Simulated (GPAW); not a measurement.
# Across a slab of SnO

SnO, tetragonal, space group P4/nmm (No. 129); a = 3.857 Å and c = 5.004 Å. An unrelaxed 10.0 Å thick slab with its faces normal to [001] was run with PBE in GPAW. The curves are averages over planes parallel to the faces: above, the electron density less that of free spherical atoms; below, what this does to the electrostatic potential. Grey lines mark the atomic planes; the vacuum lies on both sides.

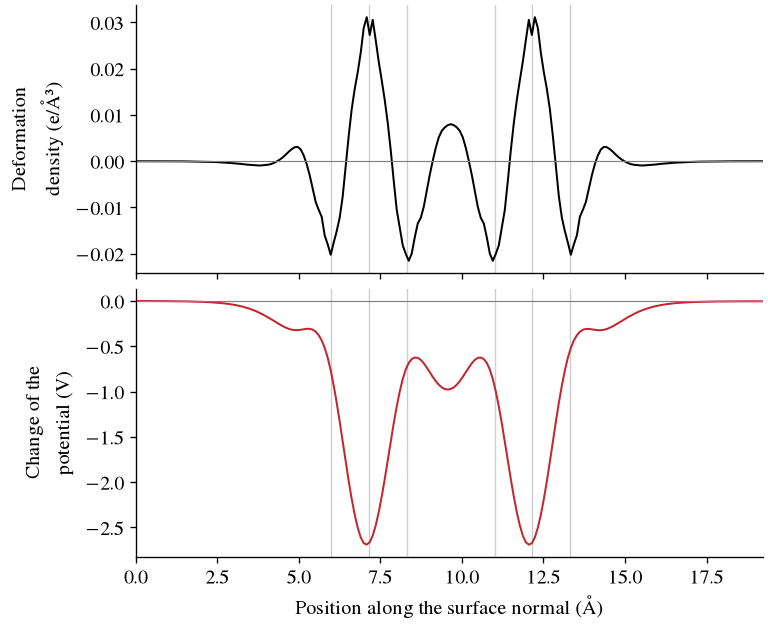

Averaged over the slab the potential changes by −1.21 V. Superposed free atoms alone have a mean inner potential of 16.65 V, so the slab comes to 15.44 V. The inner potential measures how far the electron clouds reach out, and bonding draws them in.

Values given without a source come from calculations.

What the underlying runs cost (GPAW, PBE, SnO, cutoff 550 eV), all on 4 MPI ranks of Arm Neoverse V2, shared host:

| run | atoms | k-mesh | wall time |
| --- | --- | --- | --- |
| SCF and density | 4 | 5×5×4 | 7.7 s |
| slab of the crystal | – | 4×4×1 | 18 s |
